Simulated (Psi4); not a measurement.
**CrF2: energy and gradient calculation**

The run: energy and gradient calculation of CrF2, multiplicity 3, SMILES [F][Cr][F]. Method and program: TPSSh/def2-TZVP, UKS (Psi4 1.11).

The geometry is that of the parent species in another charge or spin state. The geometry comes from this level: GFN2-xTB.

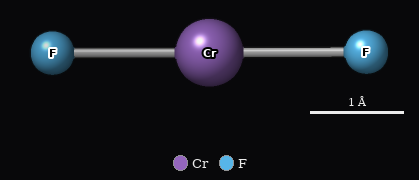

The input geometry (ball-and-stick view, seen on its broad side). Sticks mark near contacts. Bond lengths as drawn: Cr–F 1.71 Å.

## The input (calc.py)
```python
import psi4

psi4.set_memory(1600000000)
psi4.set_num_threads(1)
psi4.set_output_file('output.dat', False)

with open('crf2.xyz') as f:
    atoms = ''.join(f.readlines()[2:])
molecule = psi4.geometry('0 3\n' + atoms + 'symmetry c1')

psi4.set_options({
    'basis': 'def2-TZVP',
    'reference': 'uks',
    'puream': True,
    'e_convergence': 1e-09,
    'd_convergence': 1e-08,
    'scf_type': 'pk',
    'dft_radial_points': 99,
    'dft_spherical_points': 590,
    'maxiter': 200,
})

energy_value = psi4.gradient('tpssh')
print('gradient / Eh bohr^-1')
print(energy_value.np.round(6))
```

## File crf2.xyz
```
3
CrF2
Cr    -0.000950    -0.000550    -0.000020
F     -0.015480    -0.019470     1.710100
F      0.016430     0.020010    -1.710070
```

Run on 1 thread of Intel Xeon (Sapphire Rapids), 64 GiB of memory available, shared host.

Run as:
```bash
python calc.py
```

## Output
```
Psi4 1.11 release

gradient() will perform analytic gradient computation.

   => Loading Basis Set <=

    Name: DEF2-TZVP
    Role: ORBITAL
    Keyword: BASIS

         ---------------------------------------------------------
                                   SCF
                              UKS Reference
                        1 Threads,   1525 MiB Core
         ---------------------------------------------------------

  ==> Geometry <==

    Molecular point group: c1
    Full point group: Cs

    Geometry (in Angstrom), charge = 0, multiplicity = 3:

       Center              X                  Y                   Z               Mass
    ------------   -----------------  -----------------  -----------------  -----------------
         CR           0.000694595903    -0.000014787047     0.000000000000    51.940506230000
         F            0.022725877582     1.710129687647    -0.000000000000    18.998403162730
         F           -0.024624861540    -1.710089260739     0.000000000000    18.998403162730

  Running in c1 symmetry.

  Rotational constants: A = 284092.87634  B =      0.15168  C =      0.15168 [cm^-1]
  Rotational constants: A = 8516890169.83932  B =   4547.14755  C =   4547.14512 [MHz]
  Nuclear repulsion =  146.196586741729277

  Charge       = 0
  Multiplicity = 3
  Electrons    = 42
  Nalpha       = 22
  Nbeta        = 20

  ==> Algorithm <==

  SCF Algorithm Type is PK.
  DIIS enabled.
  MOM disabled.
  Fractional occupation disabled.
  Guess Type is SAD.
  Energy threshold   = 1.00e-09
  Density threshold  = 1.00e-08
  Integral threshold = 1.00e-12

  ==> Primary Basis <==

  Basis Set: DEF2-TZVP
    Blend: DEF2-TZVP
    Number of shells: 37
    Number of basis functions: 107
    Number of Cartesian functions: 124
    Spherical Harmonics?: true
    Max angular momentum: 3

  ==> DFT Potential <==

   => LibXC <=

    Version 7.1.2

   => Composite Functional: TPSSH <=

    TPSSh Hyb-GGA Exchange-Correlation Functional

    Deriv               =              1
    GGA                 =           TRUE
    Meta                =           TRUE

    Exchange Hybrid     =           TRUE
    MP2 Hybrid          =          FALSE

   => Exchange Functionals <=

    0.9000   Tao, Perdew, Staroverov & Scuseria

   => Exact (HF) Exchange <=

    0.1000               HF

   => Correlation Functionals <=

    1.0000   Tao, Perdew, Staroverov & Scuseria

   => LibXC Density Thresholds  <==

    XC_HYB_MGGA_XC_TPSSH:  1.00E-15

   => Molecular Quadrature <=

    Radial Scheme          =       TREUTLER
    Pruning Scheme         =           NONE
    Nuclear Scheme         =       TREUTLER

    Blocking Scheme        =         OCTREE
    BS radius alpha        =              1
    Pruning alpha          =              1
    Radial Points          =             99
    Spherical Points       =            590
    Total Points           =         169242
    Total Blocks           =           1330
    Max Points             =            256
    Max Functions          =            103
    Weights Tolerance      =       1.00E-15

  ==> Integral Setup <==

  Using in-core PK algorithm.
   Calculation information:
      Number of atoms:                   3
      Number of AO shells:              37
      Number of primitives:             76
      Number of atomic orbitals:       124
      Number of basis functions:       107

      Integral cutoff                 1.00e-12
      Number of threads:                 1

  Performing in-core PK
  Using 33391062 doubles for integral storage.
  We computed 204434 shell quartets total.
  Whereas there are 247456 unique shell quartets.

  ==> DiskJK: Disk-Based J/K Matrices <==

    J tasked:                  Yes
    K tasked:                  Yes
    wK tasked:                  No
    Memory [MiB]:             1000
    Schwarz Cutoff:          1E-12

  Cached 14.3% of DFT collocation blocks in 0.133 [GiB].

  Minimum eigenvalue in the overlap matrix is 2.0669701225E-03.
  Reciprocal condition number of the overlap matrix is 5.0500086397E-04.
    Using symmetric orthogonalization.

  ==> Pre-Iterations <==

  SCF Guess: Superposition of Atomic Densities via on-the-fly atomic UHF (no occupation information).

   -------------------------
    Irrep   Nso     Nmo
   -------------------------
     A        107     107
   -------------------------
    Total     107     107
   -------------------------

  ==> Iterations <==

                        Total Energy        Delta E     RMS |[F,P]|

   @UKS iter SAD: -1243.48280576917000   -1.24348e+03   0.00000e+00
   @UKS iter   1: -1243.12001063926027    3.62795e-01   1.92567e-02 ADIIS/DIIS
   @UKS iter   2: -1237.32211996468118    5.79789e+00   3.38027e-02 ADIIS/DIIS
   @UKS iter   3: -1244.21080904444398   -6.88869e+00   3.16116e-03 ADIIS/DIIS
   @UKS iter   4: -1244.23042744737359   -1.96184e-02   3.42861e-03 ADIIS/DIIS
   @UKS iter   5: -1244.26952663769703   -3.90992e-02   1.62591e-03 ADIIS/DIIS
   @UKS iter   6: -1244.28275547507587   -1.32288e-02   8.89723e-04 ADIIS/DIIS
   @UKS iter   7: -1244.29246560283968   -9.71013e-03   5.13698e-04 ADIIS/DIIS
   @UKS iter   8: -1244.29496777809482   -2.50218e-03   2.21173e-04 ADIIS/DIIS
   @UKS iter   9: -1244.29520003208563   -2.32254e-04   6.53351e-05 DIIS
   @UKS iter  10: -1244.29525350667291   -5.34746e-05   2.25271e-05 DIIS
   @UKS iter  11: -1244.29528694853707   -3.34419e-05   1.87231e-05 DIIS
   @UKS iter  12: -1244.29532361082579   -3.66623e-05   2.06325e-05 DIIS
   @UKS iter  13: -1244.29539936560127   -7.57548e-05   1.61200e-05 DIIS
   @UKS iter  14: -1244.29541260901601   -1.32434e-05   9.68452e-06 DIIS
   @UKS iter  15: -1244.29541844553933   -5.83652e-06   1.87723e-06 DIIS
   @UKS iter  16: -1244.29541847853352   -3.29942e-08   8.17300e-07 DIIS
   @UKS iter  17: -1244.29541848793815   -9.40463e-09   3.22009e-07 DIIS
   @UKS iter  18: -1244.29541849355451   -5.61636e-09   2.13489e-07 DIIS
   @UKS iter  19: -1244.29541849754219   -3.98768e-09   2.02362e-07 DIIS
   @UKS iter  20: -1244.29541850518763   -7.64544e-09   1.35673e-07 DIIS
   @UKS iter  21: -1244.29541851059071   -5.40308e-09   8.18463e-08 DIIS
   @UKS iter  22: -1244.29541851130352   -7.12816e-10   4.26950e-08 DIIS
   @UKS iter  23: -1244.29541851135264   -4.91127e-11   3.98410e-08 DIIS
   @UKS iter  24: -1244.29541851140152   -4.88853e-11   8.79456e-09 DIIS
  Energy and wave function converged.

  ==> Post-Iterations <==

   Electrons on quadrature grid:
      Nalpha   =   21.9999999206 ; deviation = -7.942e-08
      Nbeta    =   19.9999999279 ; deviation = -7.208e-08
      Ntotal   =   41.9999998485 ; deviation = -1.515e-07

   @Spin Contamination Metric:   9.316594689E-01
   @S^2 Expected:                2.000000000E+00
   @S^2 Observed:                2.931659469E+00
   @S   Expected:                1.000000000E+00
   @S   Observed:                1.000000000E+00

    Orbital Energies [Eh]
    ---------------------

    Alpha Occupied:

       1A   -215.549067     2A    -24.613245     3A    -24.570490
       4A    -24.570482     5A    -20.889280     6A    -20.882336
       7A    -20.863780     8A     -2.904042     9A     -1.886263
      10A     -1.855099    11A     -1.829672    12A     -1.122969
      13A     -1.101485    14A     -0.453617    15A     -0.417320
      16A     -0.405234    17A     -0.385431    18A     -0.381991
      19A     -0.380731    20A     -0.259815    21A     -0.230452
      22A     -0.215319

    Alpha Virtual:

      23A     -0.124609    24A     -0.114013    25A     -0.000391
      26A      0.036578    27A      0.066519    28A      0.092783
      29A      0.098466    30A      0.116509    31A      0.118197
      32A      0.129481    33A      0.148039    34A      0.177173
      35A      0.453973    36A      0.477242    37A      0.521881
      38A      0.524531    39A      0.552514    40A      0.579406
      41A      0.628365    42A      0.630113    43A      0.754726
      44A      0.754919    45A      0.754924    46A      1.020541
      47A      1.200304    48A      1.223598    49A      1.238871
      50A      1.298661    51A      1.577392    52A      1.837556
      53A      1.848031    54A      1.873378    55A      1.881965
      56A      1.926896    57A      1.927491    58A      1.961757
      59A      1.965678    60A      1.990190    61A      1.999175
      62A      2.058293    63A      2.348007    64A      2.351731
      65A      2.381876    66A      2.846551    67A      2.873972
      68A      2.875379    69A      2.891247    70A      2.894650
      71A      2.912072    72A      3.028633    73A      3.030080
      74A      3.284461    75A      3.286670    76A      3.299465
      77A      3.300578    78A      3.766865    79A      3.799788
      80A      4.254340    81A      4.375595    82A      6.907363
      83A      6.907458    84A      6.910452    85A      6.910544
      86A      6.922762    87A      6.922763    88A      6.922771
      89A      6.922771    90A      6.941391    91A      6.944777
      92A      6.959409    93A      6.962854    94A      7.064085
      95A      7.084844    96A      8.255925    97A      8.256002
      98A      8.271849    99A      8.271932   100A      8.345838
     101A      8.346850   102A      8.431483   103A      8.432704
     104A      8.758538   105A      8.846170   106A     57.002258
     107A     57.181960

    Beta Occupied:

       1A   -215.548367     2A    -24.588426     3A    -24.569025
       4A    -24.569017     5A    -20.865824     6A    -20.860037
       7A    -20.847222     8A     -2.832649     9A     -1.799121
      10A     -1.785858    11A     -1.765932    12A     -1.119847
      13A     -1.096668    14A     -0.443567    15A     -0.402400
      16A     -0.391824    17A     -0.381416    18A     -0.378800
      19A     -0.374216    20A     -0.218839

    Beta Virtual:

      21A     -0.118120    22A     -0.097742    23A     -0.070700
      24A     -0.045456    25A      0.021589    26A      0.067613
      27A      0.081315    28A      0.103001    29A      0.111704
      30A      0.120386    31A      0.122938    32A      0.136068
      33A      0.172816    34A      0.188044    35A      0.472584
      36A      0.505466    37A      0.544145    38A      0.551846
      39A      0.557390    40A      0.583510    41A      0.630649
      42A      0.632371    43A      0.757313    44A      0.758643
      45A      0.760725    46A      1.028194    47A      1.240702
      48A      1.251774    49A      1.252528    50A      1.327256
      51A      1.608711    52A      1.863894    53A      1.886196
      54A      1.887908    55A      1.891026    56A      1.929714
      57A      1.930243    58A      1.967955    59A      1.969727
      60A      2.021721    61A      2.059817    62A      2.084033
      63A      2.370419    64A      2.384641    65A      2.416804
      66A      2.861141    67A      2.887244    68A      2.935860
      69A      2.944301    70A      2.944304    71A      2.981863
      72A      3.049931    73A      3.072644    74A      3.297776
      75A      3.300825    76A      3.307760    77A      3.314811
      78A      3.777150    79A      3.811854    80A      4.263994
      81A      4.395851    82A      6.910196    83A      6.910333
      84A      6.913256    85A      6.913410    86A      6.925850
      87A      6.925903    88A      6.925942    89A      6.925954
      90A      6.943327    91A      6.950067    92A      6.961426
      93A      6.968013    94A      7.068013    95A      7.089241
      96A      8.260866    97A      8.260926    98A      8.276787
      99A      8.276870   100A      8.345805   101A      8.353774
     102A      8.431783   103A      8.439362   104A      8.762542
     105A      8.850571   106A     57.003889   107A     57.183589

    Final Occupation by Irrep:
              A
    DOCC [    20 ]
    SOCC [     2 ]
    NA   [    22 ]
    NB   [    20 ]

  @UKS Final Energy: -1244.29541851140152

   => Energetics <=

    Nuclear Repulsion Energy =            146.1965867417292770
    One-Electron Energy =               -2007.6052367286004028
    Two-Electron Energy =                 680.0138561773106858
    DFT Exchange-Correlation Energy =     -62.9006247018411955
    Empirical Dispersion Energy =           0.0000000000000000
    VV10 Nonlocal Energy =                  0.0000000000000000
    Total Energy =                      -1244.2954185114015218

  UHF NO Occupations:
  HONO-2 :   20  A 1.2710435
  HONO-1 :   21  A 1.0000000
  HONO-0 :   22  A 1.0000000
  LUNO+0 :   23  A 0.7289565
  LUNO+1 :   24  A 0.0009885
  LUNO+2 :   25  A 0.0005701
  LUNO+3 :   26  A 0.0003145

Computation Completed

Properties will be evaluated at   0.000000,   0.000000,   0.000000 [a0]

Properties computed using the SCF density matrix

 Multipole Moments:

 ------------------------------------------------------------------------------------
     Multipole            Electronic (a.u.)      Nuclear  (a.u.)        Total (a.u.)
 ------------------------------------------------------------------------------------

 L = 1.  Multiply by 2.5417464519 to convert [e a0] to [Debye]
 Dipole X            :          0.0030816           -0.0007947            0.0022869
 Dipole Y            :         -0.0001096            0.0000169           -0.0000926
 Dipole Z            :         -0.0000029           -0.0000000           -0.0000029
 Magnitude           :                                                    0.0022888

 ------------------------------------------------------------------------------------

	total time  =         49 seconds =       0.82 minutes

         ------------------------------------------------------------
                                   SCF GRAD
         ------------------------------------------------------------

  ==> Geometry <==

    Molecular point group: c1
    Full point group: Cs

    Geometry (in Angstrom), charge = 0, multiplicity = 3:

       Center              X                  Y                   Z               Mass
    ------------   -----------------  -----------------  -----------------  -----------------
         CR           0.000694595903    -0.000014787047     0.000000000000    51.940506230000
         F            0.022725877582     1.710129687647    -0.000000000000    18.998403162730
         F           -0.024624861540    -1.710089260739     0.000000000000    18.998403162730

  Nuclear repulsion =  146.196586741729277

  ==> Basis Set <==

  Basis Set: DEF2-TZVP
    Blend: DEF2-TZVP
    Number of shells: 37
    Number of basis functions: 107
    Number of Cartesian functions: 124
    Spherical Harmonics?: true
    Max angular momentum: 3

  ==> DirectJKGrad: Integral-Direct SCF Gradients <==

    Gradient:                    1
    J tasked:                  Yes
    K tasked:                  Yes
    wK tasked:                  No
    Integrals threads:           1
    Schwarz Cutoff:          1E-12

  ==> DFT Potential <==

   => LibXC <=

    Version 7.1.2

   => Composite Functional: TPSSH <=

    TPSSh Hyb-GGA Exchange-Correlation Functional

    Deriv               =              1
    GGA                 =           TRUE
    Meta                =           TRUE

    Exchange Hybrid     =           TRUE
    MP2 Hybrid          =          FALSE

   => Exchange Functionals <=

    0.9000   Tao, Perdew, Staroverov & Scuseria

   => Exact (HF) Exchange <=

    0.1000               HF

   => Correlation Functionals <=

    1.0000   Tao, Perdew, Staroverov & Scuseria

   => LibXC Density Thresholds  <==

    XC_HYB_MGGA_XC_TPSSH:  1.00E-15

   => Molecular Quadrature <=

    Radial Scheme          =       TREUTLER
    Pruning Scheme         =           NONE
    Nuclear Scheme         =       TREUTLER

    Blocking Scheme        =         OCTREE
    BS radius alpha        =              1
    Pruning alpha          =              1
    Radial Points          =             99
    Spherical Points       =            590
    Total Points           =         169242
    Total Blocks           =           1330
    Max Points             =            256
    Max Functions          =            103
    Weights Tolerance      =       1.00E-15

  -Total Gradient:
     Atom            X                  Y                   Z
    ------   -----------------  -----------------  -----------------
       1       -0.000115718086    -0.000013910242    -0.000004027106
       2       -0.000481970133    -0.039013429316     0.000002018226
       3        0.000598470143     0.039027330500     0.000002011244

	total time  =         10 seconds =       0.17 minutes
```

## Standard output
```
gradient / Eh bohr^-1
[[-1.1600e-04 -1.4000e-05 -4.0000e-06]
 [-4.8200e-04 -3.9013e-02  2.0000e-06]
 [ 5.9800e-04  3.9027e-02  2.0000e-06]]
```

## Summary

```csv
quantity,value
outcome,converged
total energy,−1244.295419 hartree
basis functions,107
largest force,2.007 eV/Å
⟨S²⟩,2.932
dipole moment,0.01 D
wall time,60 s
peak memory,0.64 GiB
```

## Remarks

The record of the run, not the program, notes: spin contaminated. ⟨S²⟩ is 2.93 against 2.00 for a pure state: the solution is spin-contaminated.
